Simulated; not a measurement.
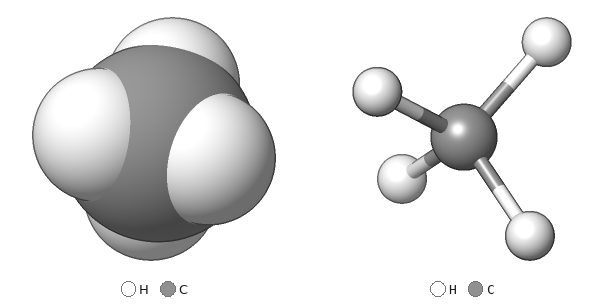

Both panels show the same species.

The computed structure is the end point of a PBE0-D4/def2-TZVP optimisation.

> Give the formula.

CH₄, 5 atoms: 1 carbon and 4 hydrogen.

> What is the point group of this geometry?

Td.

More results for the same structure follow; atom numbers are the same in all pictures, views and colours differ.

Vibrations

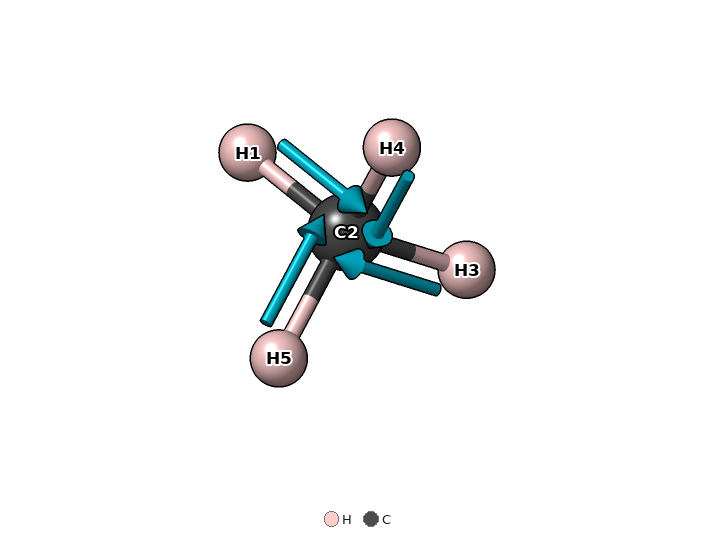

The arrows show one normal mode. Harmonic vibrations computed with RKS PBE0-D4/def2-TZVP at a stationary point of the same level.

> What kind of motion is it?

Mostly in-phase stretching of 4 C–H bonds.

> At what wavenumber does it lie?

3047 cm⁻¹; it is mode 6 of 9 counted from the lowest.

Electronic properties

Method: RKS PBE0-D4/def2-TZVPP.

> Give the HOMO energy (Kohn–Sham orbital) at this level.

−10.98 eV.

> What is the HOMO–LUMO gap?

12.68 eV.

Thermal motion

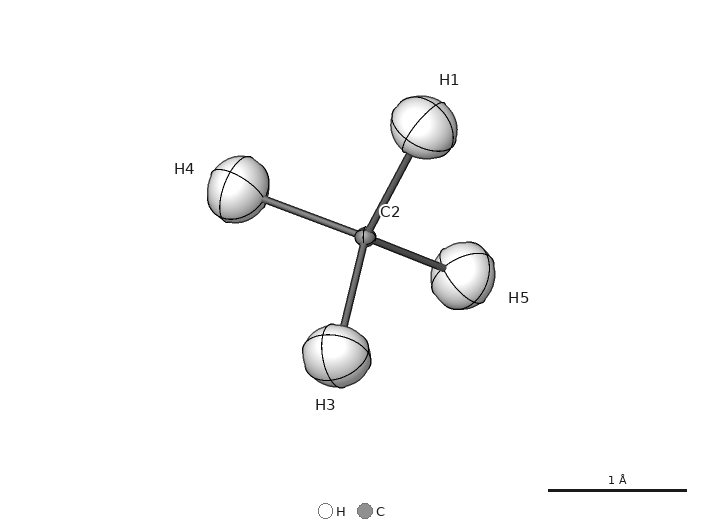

Displacement ellipsoids at the 50 % level, enlarged 2 times, from the internal vibrations of the free molecule (harmonic, no overall translation or rotation; no half-axis is drawn under 0.075 Å). Vibrations computed with RKS PBE0-D4/def2-TZVP. Temperature: 298 K.

> Which atom moves most?

H1, H3, H4, H5, with U_eq = 0.0061 Å².

List U_eq and the three principal root-mean-square amplitudes for each kind of atom.

```json
{"atom": "H1, H3, H4, H5", "U_eq (Å²)": "0.0061", "rms amplitudes (Å)": "0.071, 0.082, 0.082"}
{"atom": "C2", "U_eq (Å²)": "0.00021", "rms amplitudes (Å)": "0.014, 0.014, 0.014"}
```

Wall times with 5 atoms in the input: PBE0-D4/def2-TZVPP, 0.82 s; PBE0-D4/def2-TZVP relaxation, 2.4 s; PBE0-D4/def2-TZVP vibrational analysis, 12 s. They ran on 4 threads of AMD EPYC. Launch command: `dft run in.yaml --threads 4 --pin off --events-out ev --progress --plain --max-ram 9574MiB`. Each time covers all that its run computed. The hosts were shared with other jobs. The program was a development build.
